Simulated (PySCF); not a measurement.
Excited-state calculation of C2H4NSi (charge −1) (part 1 of 2)

System: C2H4NSi, charge −1, SMILES C#C[SiH-]N.
Method: NEVPT2/def2-SVPD, RHF (PySCF 2.14.0).

The geometry comes from this level: GFN2-xTB. Figures and captions count atoms from 1; the log counts them from 0 in places.

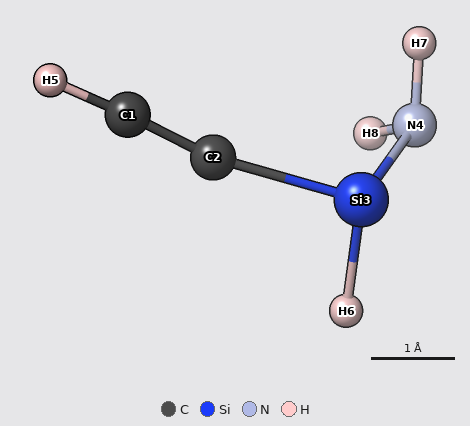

The structure as given in the input (ball-and-stick view, seen at a tilt; atoms are numbered from 1 in the order of the input). Bond lengths as drawn: C–C 1.21 Å, C–H 1.06 Å, C–Si 1.87 Å, H–N 1.01 to 1.02 Å, H–Si 1.52 Å and N–Si 1.79 Å.

The input (job.py)
```python
# C#C[SiH-]N
import numpy
from pyscf import gto, scf, mcscf, mrpt
from rdkit import Chem

rd = Chem.MolFromMolFile('mol.sdf', removeHs=False, sanitize=False)
xyz = rd.GetConformer().GetPositions()
geom = [(a.GetSymbol(), tuple(x)) for a, x in zip(rd.GetAtoms(), xyz)]
for s, x in geom:
    print('%-2s %12.6f %12.6f %12.6f' % (s, *x))

molecule = gto.M(
    atom=geom,
    verbose=4,
    spin=0,
    basis='def2-svpd',
    cart=True,
    max_memory=1860,
    charge=-1,
)

hf = scf.RHF(molecule)
hf = hf.density_fit(auxbasis='cc-pvtz-jkfit')
hf.init_guess = 'huckel'
hf.kernel()

cas = mcscf.CASSCF(hf, 2, 2)
cas.fix_spin_(ss=0.0)
cas = cas.state_average_([1 / 4] * 4)
cas.kernel()
ci2 = mcscf.CASCI(hf, cas.ncas, cas.nelecas)
ci2.fix_spin_(ss=0.0)
ci2.fcisolver.nroots = 4
ci2.kernel(cas.mo_coeff)
states = [ci2.e_tot[i] + mrpt.NEVPT(ci2, root=i).kernel() for i in range(4)]
etot = states[0]
print('E(%s) = %.9f' % ('NEVPT2', etot))

roots = (numpy.array(states[1:]) - states[0]) * 27.211386
print('state  energy (Eh)  excitation (eV)')
for i, e in enumerate(states):
    print('%3d %16.8f %9.4f' % (i, e, (e - states[0]) * 27.211386))
```

File mol.sdf
```

     RDKit          3D

  8  7  0  0  0  0  0  0  0  0999 V2000
    0.2791    1.8539   -1.1894 C   0  0  0  0  0  0  0  0  0  0  0  0
    0.1775    1.0834   -0.2607 C   0  0  0  0  0  0  0  0  0  0  0  0
    0.5512   -0.1699    1.0814 Si  0  0  0  0  0  3  0  0  0  0  0  0
   -0.1004   -1.7242    0.4693 N   0  0  0  0  0  0  0  0  0  0  0  0
    0.3019    2.5461   -1.9946 H   0  0  0  0  0  0  0  0  0  0  0  0
   -0.5694    0.1729    2.0461 H   0  0  0  0  0  0  0  0  0  0  0  0
    0.4345   -2.0671   -0.3206 H   0  0  0  0  0  0  0  0  0  0  0  0
   -1.0743   -1.6950    0.1685 H   0  0  0  0  0  0  0  0  0  0  0  0
  2  1  3  0
  3  2  1  0
  4  3  1  0
  5  1  1  0
  6  3  1  0
  7  4  1  0
  8  4  1  0
M  CHG  1   3  -1
M  END
$$$$
```

Machine: 1 thread of Intel Xeon @ 2.50GHz (Skylake/Cascade Lake), 189 GiB of memory available, shared host.

Launch command:
```bash
OMP_NUM_THREADS=1 python job.py
```

The program's output
```
C      0.279100     1.853900    -1.189400
C      0.177500     1.083400    -0.260700
Si     0.551200    -0.169900     1.081400
N     -0.100400    -1.724200     0.469300
H      0.301900     2.546100    -1.994600
H     -0.569400     0.172900     2.046100
H      0.434500    -2.067100    -0.320600
H     -1.074300    -1.695000     0.168500

PySCF version 2.14.0

[INPUT] num. atoms = 8
[INPUT] num. electrons = 38
[INPUT] charge = -1
[INPUT] spin (= nelec alpha-beta = 2S) = 0
[INPUT] symmetry False subgroup None
[INPUT] Mole.unit = angstrom
[INPUT] Cartesian GTO integrals (6d 10f)
[INPUT] Symbol           X                Y                Z      unit          X                Y                Z       unit  Magmom
[INPUT]  1 C      0.279100000000   1.853900000000  -1.189400000000 AA    0.527422561366   3.503363262331  -2.247640252558 Bohr   0.0
[INPUT]  2 C      0.177500000000   1.083400000000  -0.260700000000 AA    0.335426387110   2.047329283354  -0.492651600674 Bohr   0.0
[INPUT]  3 Si     0.551200000000  -0.169900000000   1.081400000000 AA    1.041617039860  -0.321064468564   2.043549831105 Bohr   0.0
[INPUT]  4 N     -0.100400000000  -1.724200000000   0.469300000000 AA   -0.189728502906  -3.258265783975   0.886848470258 Bohr   0.0
[INPUT]  5 H      0.301900000000   2.546100000000  -1.994600000000 AA    0.570508317006   4.811431685755  -3.769247728057 Bohr   0.0
[INPUT]  6 H     -0.569400000000   0.172900000000   2.046100000000 AA   -1.076010055327   0.326733646937   3.866568623473 Bohr   0.0
[INPUT]  7 H      0.434500000000  -2.067100000000  -0.320600000000 AA    0.821086001124  -3.906252872088  -0.605846195536 Bohr   0.0
[INPUT]  8 H     -1.074300000000  -1.695000000000   0.168500000000 AA   -2.030132775620  -3.203085781138   0.318418851989 Bohr   0.0

nuclear repulsion = 129.647771015019
number of shells = 50
number of NR pGTOs = 180
number of NR cGTOs = 124
basis = def2-svpd
ecp = {}

******** <class 'pyscf.df.df_jk.DFRHF'> ********
method = DFRHF
initial guess = huckel
damping factor = 0
level_shift factor = 0
DIIS = <class 'pyscf.scf.diis.CDIIS'>
diis_start_cycle = 1
diis_space = 8
diis_damp = 0
SCF conv_tol = 1e-09
SCF conv_tol_grad = None
SCF max_cycles = 50
direct_scf = False
Set gradient conv threshold to 3.16228e-05
Spherically averaged atomic HF for {'H', 'N', 'Si', 'C'}

******** <class 'pyscf.scf.atom_hf.AtomSphAverageRHF'> ********
method = AtomSphAverageRHF
initial guess = minao
damping factor = 0
level_shift factor = 0
DIIS = <class 'pyscf.scf.diis.CDIIS'>
diis_start_cycle = 1
diis_space = 8
diis_damp = 0
SCF conv_tol = 1e-09
SCF conv_tol_grad = None
SCF max_cycles = 50
direct_scf = True
direct_scf_tol = 1e-13
atom = C
Set gradient conv threshold to 3.16228e-05
Initial guess from minao.
init E= -37.2333598313489
cycle= 1 E= -37.2802087424365  delta_E= -0.0468  |g|=    0  |ddm|= 0.48
cycle= 2 E= -37.2842589082489  delta_E= -0.00405  |g|=    0  |ddm|= 0.191
cycle= 3 E= -37.2846816658957  delta_E= -0.000423  |g|=    0  |ddm|= 0.0402
cycle= 4 E= -37.2846846391666  delta_E= -2.97e-06  |g|=    0  |ddm|= 0.00583
cycle= 5 E= -37.2846846404257  delta_E= -1.26e-09  |g|=    0  |ddm|= 0.000198
cycle= 6 E= -37.2846846404335  delta_E= -7.89e-12  |g|=    0  |ddm|= 2.35e-05
Extra cycle  E= -37.2846846404337  delta_E= -1.63e-13  |g|=    0  |ddm|= 1.27e-06
Atomic HF for atom  C  converged. SCF energy = -37.2846846404337

******** <class 'pyscf.scf.atom_hf.AtomSphAverageRHF'> ********
method = AtomSphAverageRHF
initial guess = minao
damping factor = 0
level_shift factor = 0
DIIS = <class 'pyscf.scf.diis.CDIIS'>
diis_start_cycle = 1
diis_space = 8
diis_damp = 0
SCF conv_tol = 1e-09
SCF conv_tol_grad = None
SCF max_cycles = 50
direct_scf = True
direct_scf_tol = 1e-13
atom = Si
Set gradient conv threshold to 3.16228e-05
Initial guess from minao.
init E= -288.486358901783
cycle= 1 E= -288.522691154795  delta_E= -0.0363  |g|=    0  |ddm|= 0.469
cycle= 2 E= -288.523139803627  delta_E= -0.000449  |g|=    0  |ddm|= 0.128
cycle= 3 E= -288.523151877975  delta_E= -1.21e-05  |g|=    0  |ddm|= 0.00864
cycle= 4 E= -288.523152154348  delta_E= -2.76e-07  |g|=    0  |ddm|= 0.0039
cycle= 5 E= -288.523152154902  delta_E= -5.53e-10  |g|=    0  |ddm|= 0.000238
Extra cycle  E= -288.523152154911  delta_E= -9.27e-12  |g|=    0  |ddm|= 3.18e-05
Atomic HF for atom  Si  converged. SCF energy = -288.523152154911

******** <class 'pyscf.scf.atom_hf.AtomSphAverageRHF'> ********
method = AtomSphAverageRHF
initial guess = minao
damping factor = 0
level_shift factor = 0
DIIS = <class 'pyscf.scf.diis.CDIIS'>
diis_start_cycle = 1
diis_space = 8
diis_damp = 0
SCF conv_tol = 1e-09
SCF conv_tol_grad = None
SCF max_cycles = 50
direct_scf = True
direct_scf_tol = 1e-13
atom = N
Set gradient conv threshold to 3.16228e-05
Initial guess from minao.
init E= -53.7221256988824
cycle= 1 E= -53.7659989413705  delta_E= -0.0439  |g|=    0  |ddm|= 0.418
cycle= 2 E= -53.7707558339442  delta_E= -0.00476  |g|=    0  |ddm|= 0.183
cycle= 3 E= -53.7714493383201  delta_E= -0.000694  |g|=    0  |ddm|= 0.0456
cycle= 4 E= -53.7714550974642  delta_E= -5.76e-06  |g|=    0  |ddm|= 0.00654
cycle= 5 E= -53.7714550978413  delta_E= -3.77e-10  |g|=    0  |ddm|= 0.000104
Extra cycle  E= -53.7714550978459  delta_E= -4.6e-12  |g|=    0  |ddm|= 9.34e-06
Atomic HF for atom  N  converged. SCF energy = -53.7714550978459

******** 1 electron system ********
Atomic HF for atom  H  converged. SCF energy = -0.499278405714347

  HOMO = -0.0955832400700967  LUMO = -0.0330090982746876  gap/eV = 1.70273
******** <class 'pyscf.df.df.DF'> ********
auxbasis = cc-pvtz-jkfit
init E= -420.153104703235
  HOMO = -0.157245201250994  LUMO = 0.161002401209705  gap/eV = 8.65996
cycle= 1 E= -421.081529527359  delta_E= -0.928  |g|= 0.616  |ddm|= 17.7
  HOMO = -0.0371020702042042  LUMO = 0.209949035036486  gap/eV = 6.72260
cycle= 2 E= -421.182760227383  delta_E= -0.101  |g|= 0.289  |ddm|= 6.19
  HOMO = -0.0629272725884258  LUMO = 0.209586459357049  gap/eV = 7.41548
cycle= 3 E= -421.206887900128  delta_E= -0.0241  |g|= 0.0654  |ddm|= 1.82
  HOMO = -0.0601323867694745  LUMO = 0.210811494614781  gap/eV = 7.37276
cycle= 4 E= -421.209401207463  delta_E= -0.00251  |g|= 0.0355  |ddm|= 1.93
  HOMO = -0.0620853672283683  LUMO = 0.210853811658786  gap/eV = 7.42705
cycle= 5 E= -421.209936252007  delta_E= -0.000535  |g|= 0.00941  |ddm|= 0.564
  HOMO = -0.0614136939894765  LUMO = 0.210823717165221  gap/eV = 7.40796
cycle= 6 E= -421.210052290145  delta_E= -0.000116  |g|= 0.00344  |ddm|= 0.616
  HOMO = -0.0615687198464343  LUMO = 0.210798239078792  gap/eV = 7.41148
cycle= 7 E= -421.210066541879  delta_E= -1.43e-05  |g|= 0.00185  |ddm|= 0.175
  HOMO = -0.0615873680905947  LUMO = 0.210800387645003  gap/eV = 7.41205
cycle= 8 E= -421.210071333518  delta_E= -4.79e-06  |g|= 0.000828  |ddm|= 0.0937
  HOMO = -0.0615018306235484  LUMO = 0.210806716048872  gap/eV = 7.40989
cycle= 9 E= -421.210072665789  delta_E= -1.33e-06  |g|= 0.000288  |ddm|= 0.0317
  HOMO = -0.0615145918153663  LUMO = 0.210803139157814  gap/eV = 7.41014
cycle= 10 E= -421.210072813047  delta_E= -1.47e-07  |g|= 9.98e-05  |ddm|= 0.0055
  HOMO = -0.0614956924750043  LUMO = 0.21080456446597  gap/eV = 7.40967
cycle= 11 E= -421.210072828987  delta_E= -1.59e-08  |g|= 2.76e-05  |ddm|= 0.00612
  HOMO = -0.0614988541842418  LUMO = 0.210804118259867  gap/eV = 7.40974
cycle= 12 E= -421.210072830097  delta_E= -1.11e-09  |g|= 6.53e-06  |ddm|= 0.0022
  HOMO = -0.0614985093948297  LUMO = 0.210804138650448  gap/eV = 7.40973
cycle= 13 E= -421.210072830158  delta_E= -6.16e-11  |g|= 2.28e-06  |ddm|= 0.000477
  HOMO = -0.0614986400761381  LUMO = 0.210804127100034  gap/eV = 7.40974
Extra cycle  E= -421.210072830164  delta_E= -5.8e-12  |g|= 1.2e-06  |ddm|= 0.000117
converged SCF energy = -421.210072830164

******** <class 'pyscf.mcscf.addons.StateAverageDFCASSCF'> ********
CAS (1e+1e, 2o), ncore = 18, nvir = 104
max_cycle_macro = 50
max_cycle_micro = 4
conv_tol = 1e-07
conv_tol_grad = None
orbital rotation max_stepsize = 0.02
orbital rotation threshold for CI restart = 0.01
augmented hessian ah_max_cycle = 30
augmented hessian ah_conv_tol = 1e-12
augmented hessian ah_linear dependence = 1e-14
augmented hessian ah_level shift = 1e-08
augmented hessian ah_start_tol = 2.5
augmented hessian ah_start_cycle = 3
augmented hessian ah_grad_trust_region = 3
kf_trust_region = 3
kf_interval = 4
ci_response_space = 4
ci_grad_trust_region = 3
with_dep4 0
natorb = False
canonicalization = True
sorting_mo_energy = False
ao2mo_level = 2
internal_rotation = False
******** <class 'pyscf.mcscf.addons.StateAverageSpinPenaltyFCISolver'> ********
max. cycles = 50
conv_tol = 1e-08
davidson only = True
linear dependence = 1e-12
level shift = 0.001
max iter space = 12
nroots = 4
pspace_size = 400
spin = None
State-average over 4 states with weights [0.25, 0.25, 0.25, 0.25]
DFCASCI/DFCASSCF: density fitting for JK matrix and 2e integral transformation
CASCI E = -420.931380993261  S^2 = 0.5000000
Set conv_tol_grad to 0.000316228
macro iter   1 ( 21 JK    4 micro), CASSCF E = -420.961277639903  dE = -2.98966466e-02  S^2 = 0.5000000
               |grad[o]|=0.216  |ddm|=3.33e-16  |maxRot[o]|=0.288
macro iter   2 ( 15 JK    4 micro), CASSCF E = -420.971227243374  dE = -9.94960347e-03  S^2 = 0.5000000
               |grad[o]|=0.107  |ddm|=3.42e-16  |maxRot[o]|= 0.16
macro iter   3 (  9 JK    3 micro), CASSCF E = -420.971265884578  dE = -3.86412040e-05  S^2 = 0.5000000
               |grad[o]|=0.00273  |ddm|=2.63e-16  |maxRot[o]|=0.0204
macro iter   4 (  3 JK    1 micro), CASSCF E = -420.971265888069  dE = -3.49081120e-09  S^2 = 0.5000000
               |grad[o]|=3.7e-05  |ddm|=3.32e-16  |maxRot[o]|=0.000196
1-step CASSCF converged in   4 macro ( 48 JK  12 micro) steps
CASSCF canonicalization
Density matrix diagonal elements [1. 1.]
CASSCF energy = -420.971265888069
CASCI E = -420.971265888069  E(CI) = -0.170109834665709  S^2 = 0.5000000
CASCI state-averaged energy = -420.971265888069
CASCI energy for each state
  State 0 weight 0.25  E = -421.195154694779 S^2 = 0.0000000
  State 1 weight 0.25  E = -421.09168836005 S^2 = 0.0000000
  State 2 weight 0.25  E = -420.882041278077 S^2 = 0.0000000
  State 3 weight 0.25  E = -420.716179219369 S^2 = 2.0000000

******** <class 'pyscf.mcscf.df.DFCASCI'> ********
CAS (1e+1e, 2o), ncore = 18, nvir = 104
natorb = False
canonicalization = True
sorting_mo_energy = False
******** <class 'pyscf.fci.addons.SpinPenaltyFCISolver'> ********
max. cycles = 200
conv_tol = 1e-08
davidson only = True
linear dependence = 1e-12
level shift = 0.001
max iter space = 12
nroots = 4
pspace_size = 400
spin = None
DFCASCI/DFCASSCF: density fitting for JK matrix and 2e integral transformation

WARN: Mulitple states found in CASCI solver. First state is used to compute the Fock matrix and natural orbitals in active space.

Density matrix diagonal elements [1.99407963 0.00592037]
CASCI converged
CASCI state   0  E = -421.195154694779  E(CI) = -0.393998641376015  S^2 = 0.0000000
CASCI state   1  E = -421.091688360050  E(CI) = -0.290532306646810  S^2 = 0.0000000
CASCI state   2  E = -420.882041278077  E(CI) = -0.0808852246742617  S^2 = 0.0000000
CASCI state   3  E = -420.716179219369  E(CI) = 0.0849768340343076  S^2 = 2.0000000

******** <class 'pyscf.mrpt.nevpt2.NEVPT'> ********
NEVPT2 (1e+1e, 2o), ncore = 18, nvir = 104
root = 0
Natural occ [1.99602284 0.00397716]
Natural orbital (expansion on meta-Lowdin AOs) in CAS space
               #1        #2
0  C 1s          0.00008   0.00015
0  C 2s         -0.00812  -0.00426
0  C 3s          0.01398  -0.16419
0  C 4s          0.01142  -0.11617
0  C 2px         0.24927   0.12450
0  C 2py        -0.00137   0.10728
0  C 2pz        -0.00591   0.10578
0  C 3px         0.02289   0.03240
0  C 3py        -0.00263   0.03002
0  C 3pz         0.00337   0.00741
0  C 3dxx       -0.00119   0.03314
0  C 3dxy        0.00018   0.00150
0  C 3dxz       -0.00049  -0.01053
0  C 3dyy        0.00294   0.01120
0  C 3dyz       -0.00121   0.03975
0  C 3dzz        0.00413  -0.02112
0  C 4dxx       -0.00032   0.04193
0  C 4dxy        0.00453   0.00719
0  C 4dxz       -0.00723  -0.02230
0  C 4dyy        0.00172   0.01878
0  C 4dyz       -0.00150   0.04007
0  C 4dzz        0.00639  -0.02297
1  C 1s         -0.00007  -0.00007
1  C 2s          0.07672   0.08013
1  C 3s         -0.00051  -0.04048
1  C 4s         -0.01048   0.03468
1  C 2px         0.05345  -0.09738
1  C 2py        -0.05536  -0.10131
1  C 2pz         0.08293  -0.03799
1  C 3px         0.02093  -0.01474
1  C 3py         0.00522   0.01040
1  C 3pz         0.00578  -0.02045
1  C 3dxx        0.00173  -0.01473
1  C 3dxy        0.00602  -0.00181
1  C 3dxz       -0.01282  -0.02815
1  C 3dyy        0.00128  -0.00904
1  C 3dyz        0.00271  -0.00474
1  C 3dzz        0.00644  -0.03804
1  C 4dxx       -0.00828   0.05168
1  C 4dxy       -0.00588  -0.00020
1  C 4dxz       -0.00195  -0.03805
1  C 4dyy       -0.00598   0.02932
1  C 4dyz        0.00127   0.02127
1  C 4dzz       -0.00167   0.00717
2 Si 1s          0.00007  -0.00011
2 Si 2s          0.00631  -0.00110
2 Si 3s         -0.44564  -0.09045
2 Si 4s          0.10489  -0.58273
2 Si 5s          0.02866  -0.31831
2 Si 2px         0.00085  -0.00022
2 Si 2py        -0.00023   0.00039
2 Si 2pz        -0.00005  -0.00006
2 Si 3px        -0.76093  -0.01569
2 Si 3py         0.05126  -0.30117
2 Si 3pz        -0.17401  -0.17866
2 Si 4px        -0.04926   0.00398
2 Si 4py         0.00226  -0.06562
2 Si 4pz        -0.01314   0.00227
2 Si 3dxx       -0.05606   0.09470
2 Si 3dxy       -0.00071  -0.07213
2 Si 3dxz       -0.03871  -0.01459
2 Si 3dyy        0.01997  -0.04396
2 Si 3dyz       -0.00414  -0.04137
2 Si 3dzz       -0.00955   0.02632
2 Si 4dxx       -0.06032   0.22706
2 Si 4dxy        0.00428  -0.06933
2 Si 4dxz       -0.02867  -0.03875
2 Si 4dyy       -0.02511   0.07924
2 Si 4dyz       -0.00474  -0.02794
2 Si 4dzz       -0.03920   0.13369
3  N 1s         -0.00007  -0.00029
3  N 2s          0.08177  -0.15975
3  N 3s         -0.00283  -0.01589
3  N 4s         -0.01591   0.10048
3  N 2px        -0.10261  -0.00671
3  N 2py        -0.02520   0.02164
3  N 2pz        -0.08496  -0.06704
3  N 3px         0.01586  -0.01656
3  N 3py        -0.00939  -0.01457
3  N 3pz         0.01249   0.00638
3  N 3dxx        0.00236  -0.01207
3  N 3dxy        0.00179  -0.01081
3  N 3dxz       -0.00292  -0.00744
3  N 3dyy        0.00314   0.00404
3  N 3dyz        0.00359  -0.02668
3  N 3dzz        0.00297  -0.01222
3  N 4dxx        0.00368  -0.00685
3  N 4dxy        0.01094  -0.02371
3  N 4dxz        0.00597  -0.01544
3  N 4dyy       -0.00139  -0.00515
3  N 4dyz        0.00201  -0.03179
3  N 4dzz        0.00017  -0.01145
4  H 1s          0.00936   0.02575
4  H 2s          0.00039   0.02072
4  H 2px         0.01646   0.02806
4  H 2py        -0.00191   0.03557
4  H 2pz         0.00079   0.00106
4  H 3px         0.01219   0.03426
4  H 3py        -0.00125   0.03478
4  H 3pz         0.00106  -0.00717
5  H 1s          0.17926   0.17034
5  H 2s          0.00294   0.00358
5  H 2px        -0.00331  -0.07213
5  H 2py         0.00579  -0.00305
5  H 2pz        -0.00101   0.06018
5  H 3px        -0.00235  -0.11555
5  H 3py         0.00401   0.01114
5  H 3pz        -0.00236   0.11654
6  H 1s         -0.00128   0.12494
6  H 2s         -0.00515   0.06573
6  H 2px        -0.00136   0.04799
6  H 2py         0.00065  -0.04648
6  H 2pz         0.01221  -0.04489
6  H 3px        -0.00737   0.08009
6  H 3py         0.00155  -0.06599
6  H 3pz         0.01344  -0.07541
7  H 1s         -0.14197   0.12467
```

Time and hardware: the PySCF run behind this (8 atoms in its input) took 57 s of wall time on one thread of Intel Xeon at 2.5 GHz (Skylake/Cascade Lake). The machine was shared with other jobs, which can slow a run.
